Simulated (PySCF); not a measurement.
Run report: C₆H₆FNO, spin–spin coupling calculation

System: C₆H₆FNO.
Method: X3LYP/def2-SVPD indirect spin-spin coupling, non-relativistic, gas phase (PySCF 2.14.0).

The geometry comes from this level: GFN2-xTB. It belongs to a series of runs on one base structure; here: X3LYP/def2-SVPD; guess vsap. Figures and captions count atoms from 1; the log counts them from 0 in places.

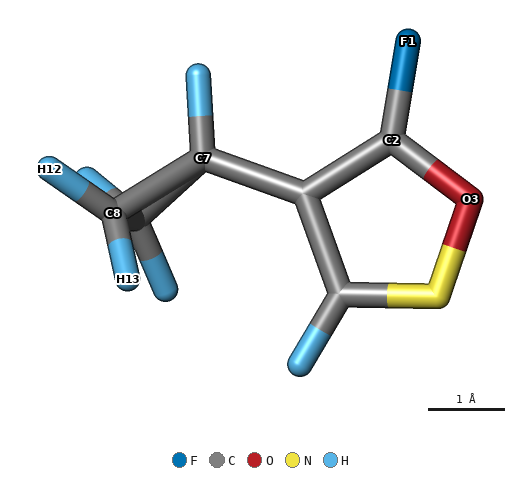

*The input geometry (stick view, seen at a tilt; atoms are numbered from 1 in the order of the input).*

Bond lengths as drawn: C–C 1.37 to 1.51 Å, C–F 1.32 Å, C–H 1.07 to 1.08 Å, C–N 1.30 Å, C–O 1.33 Å and N–O 1.35 Å.

Input:
```
{"job": {"kind": "j", "xc": "X3LYP", "basis": "def2-SVPD", "scf": {"guess": "vsap"}}, "charge": 0, "multiplicity": 1}
F      1.603145     2.223226    -1.360376
C      1.676777     1.057816    -0.742833
O      2.889720     0.526311    -0.582079
N      2.739390    -0.652979     0.065485
C      1.467571    -0.822155     0.286653
C      0.698300     0.261643    -0.215513
C     -0.750057     0.483987    -0.184426
C     -1.542577     0.009762     1.005002
C     -1.678520    -0.695765    -0.302778
H      1.130175    -1.702905     0.794182
H     -1.052344     1.411566    -0.653589
H     -2.357761     0.629667     1.343898
H     -1.006049    -0.482167     1.801460
H     -1.233863    -1.673247    -0.408974
H     -2.588321    -0.566770    -0.868024
```

The first line tells a small driver script what to run in PySCF; the rest is the geometry in Å.

Launched with:
```bash
OMP_NUM_THREADS=1 python <driver script> task.json out
```

Output:
```
final grid: 133288 points
cycle   1  E = -456.5941818427  dE =  3.481e+00  |g| = 3.809e+00  |ddm| = 2.993e+02
cycle   2  E = -417.7707550137  dE =  3.882e+01  |g| = 1.001e+01  |ddm| = 2.993e+02
cycle   3  E = -458.9784119849  dE = -4.121e+01  |g| = 2.870e+00  |ddm| = 1.985e+01
cycle   4  E = -461.1003496009  dE = -2.122e+00  |g| = 1.144e+00  |ddm| = 7.539e+00
cycle   5  E = -461.2487805912  dE = -1.484e-01  |g| = 1.106e+00  |ddm| = 3.512e+00
cycle   6  E = -461.4534328375  dE = -2.047e-01  |g| = 1.727e-01  |ddm| = 1.263e+00
cycle   7  E = -461.4590856679  dE = -5.653e-03  |g| = 1.142e-01  |ddm| = 6.484e-01
cycle   8  E = -461.4618654050  dE = -2.780e-03  |g| = 4.001e-02  |ddm| = 2.821e-01
cycle   9  E = -461.4621775213  dE = -3.121e-04  |g| = 1.513e-02  |ddm| = 7.896e-02
cycle  10  E = -461.4622258263  dE = -4.831e-05  |g| = 4.517e-03  |ddm| = 2.921e-02
cycle  11  E = -461.4622300705  dE = -4.244e-06  |g| = 1.279e-03  |ddm| = 1.030e-02
cycle  12  E = -461.4622303693  dE = -2.987e-07  |g| = 4.784e-04  |ddm| = 2.645e-03
cycle  13  E = -461.4622304160  dE = -4.674e-08  |g| = 9.654e-05  |ddm| = 1.025e-03
cycle  14  E = -461.4622304177  dE = -1.638e-09  |g| = 4.419e-05  |ddm| = 2.479e-04
cycle  15  E = -461.4622304181  dE = -4.844e-10  |g| = 1.165e-05  |ddm| = 1.191e-04
converged SCF energy = -461.4622304181

Indirect spin-spin couplings (Hz)
  i      j    bonds     total        FC       PSO       DSO        SD
  0 F    1 C    1   -437.978  -421.567   -15.314     1.188    -2.284
  0 F    2 O    2    -31.950   -49.908    18.292     0.038    -0.371
  0 F    3 N    3     14.151     7.184     9.489     0.205    -2.727
  0 F    4 C    3      4.940     8.870    -1.266    -0.404    -2.260
  0 F    5 C    2     60.843    72.908   -17.113    -0.118     5.166
  0 F    6 C    3     -7.258    -6.797    -0.430     0.061    -0.093
  0 F    7 C    4      3.515     3.831     0.096    -0.167    -0.245
  0 F    8 C    4      3.485     3.801     0.096    -0.167    -0.244
  0 F    9 H    4      2.352     4.069     0.080    -1.774    -0.024
  0 F   10 H    4      0.471     0.634    -0.877     0.977    -0.263
  0 F   11 H    5      0.243     0.571     0.293    -0.555    -0.066
  0 F   12 H    5     -0.713    -0.311     0.463    -0.777    -0.089
  0 F   13 H    5     -0.712    -0.307     0.463    -0.779    -0.090
  0 F   14 H    5      0.245     0.574     0.295    -0.558    -0.066
  1 C    9 H    3      6.252     6.619     0.108    -0.474         -
  1 C   10 H    3      4.529     4.646    -0.375     0.258         -
  1 C   11 H    4      0.408     0.445     0.140    -0.176         -
  1 C   14 H    4      0.415     0.452     0.140    -0.177         -
  2 O    9 H    3     -8.650    -9.234     0.227     0.357         -
  3 N    9 H    2    -14.753   -16.062     1.176     0.133         -
  4 C    9 H    1    237.145   236.393    -0.397     1.150         -
  4 C   10 H    3      6.650     6.784     0.232    -0.367         -
  5 C    9 H    2      7.793     8.533    -0.524    -0.216         -
  5 C   10 H    2     -3.564    -3.369    -0.276     0.081         -
  5 C   11 H    3      3.423     3.525     0.173    -0.276         -
  5 C   12 H    3      6.802     6.767    -0.217     0.253         -
  5 C   13 H    3      6.823     6.788    -0.219     0.255         -
  5 C   14 H    3      3.412     3.515     0.173    -0.276         -
  6 C    9 H    3      1.227     1.217     0.038    -0.028         -
  6 C   10 H    1    211.786   210.094     0.519     1.173         -
  6 C   11 H    2     -3.529    -3.560     0.255    -0.224         -
  6 C   12 H    2     -4.803    -4.862     0.257    -0.198         -
  6 C   13 H    2     -4.815    -4.874     0.255    -0.196         -
  6 C   14 H    2     -3.496    -3.526     0.257    -0.226         -
  7 C   10 H    2     -4.155    -4.165     0.266    -0.256         -
  7 C   11 H    1    210.792   209.317     0.633     0.842         -
  7 C   12 H    1    206.024   204.523     0.603     0.898         -
  7 C   13 H    2     -3.889    -3.847     0.272    -0.314         -
  7 C   14 H    2     -4.602    -4.563     0.309    -0.348         -
  8 C   10 H    2     -4.174    -4.183     0.265    -0.256         -
  8 C   11 H    2     -4.626    -4.587     0.308    -0.347         -
  8 C   12 H    2     -3.913    -3.872     0.272    -0.313         -
  8 C   13 H    1    205.776   204.272     0.606     0.899         -
  8 C   14 H    1    210.935   209.461     0.632     0.842         -
  9 H   10 H    4     -0.747    -0.277     1.207    -1.677         -
  9 H   11 H    5     -0.251    -0.007     0.716    -0.960         -
  9 H   12 H    5      0.635     0.068    -1.392     1.959         -
  9 H   13 H    5      0.638     0.068    -1.402     1.972         -
  9 H   14 H    5     -0.250    -0.007     0.713    -0.957         -
 10 H   11 H    3      6.727     6.682     0.156    -0.111         -
 10 H   12 H    3      2.959     3.679     1.840    -2.560         -
 10 H   13 H    3      2.965     3.685     1.838    -2.558         -
 10 H   14 H    3      6.728     6.686     0.161    -0.119         -
 11 H   12 H    2     -7.562    -6.964     2.261    -2.859         -
 11 H   13 H    3      3.931     4.700     1.974    -2.743         -
 11 H   14 H    3      7.167     7.210     0.390    -0.434         -
 12 H   13 H    3      7.267     7.245     0.235    -0.213         -
 12 H   14 H    3      3.889     4.658     1.971    -2.739         -
 13 H   14 H    2     -7.612    -7.018     2.256    -2.850         -
```

Key numbers:

| quantity | value |
| --- | --- |
| outcome | converged |
| total energy | −461.462230 hartree |
| HOMO | −7.03 eV |
| LUMO | −0.59 eV |
| dipole moment | 3.61 D |
| hardware | 1 CPU thread, shared host |
| wall time | 60 s |
| peak memory | 1 GiB |

Settings chosen away from the usual ones: X3LYP/def2-SVPD; guess vsap.

Hardware used: one thread of Intel Xeon Platinum 8488C. The machine was shared with other jobs.
